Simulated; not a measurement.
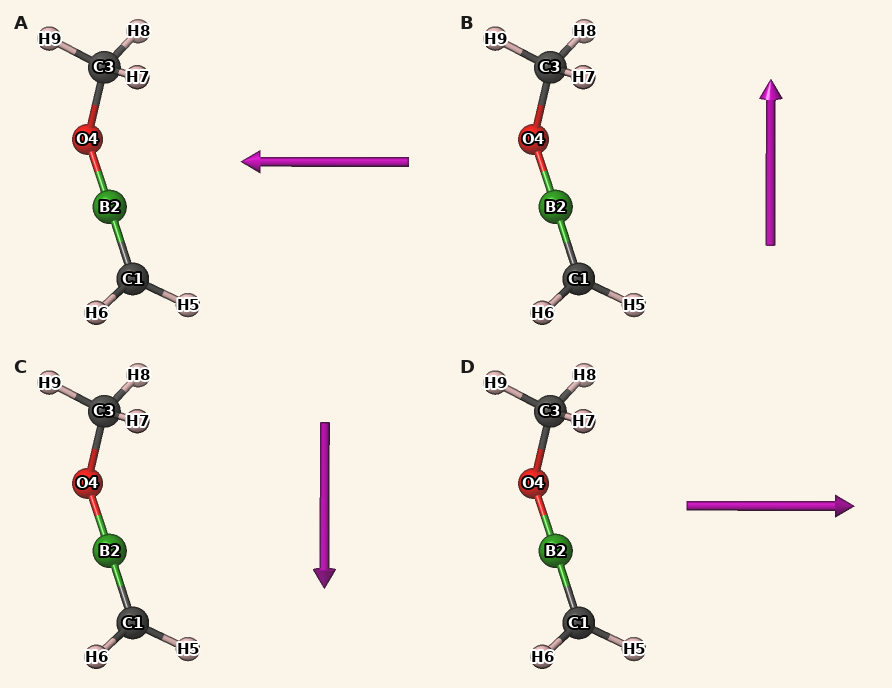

The same molecule four times, each with an arrow. The computed structure is the end point of a PBE0-D4/def2-TZVP optimisation. No frequency run is at hand to confirm it as a minimum. Level of theory: RKS PBE0-D4/def2-TZVP.

Question: Which arrow points along the dipole moment, from the negative to the positive end?

Answer: B. The dipole moment is 2.84 D; it points from the side of H5, H6 to the side of H8, H9 (the outermost atoms at the two ends).

A run of the PBE0-D4/def2-TZVP calculation behind this (9 atoms in its input) took 23 s on 2 threads of Arm Neoverse V2. The host was shared, and the program was a development build.
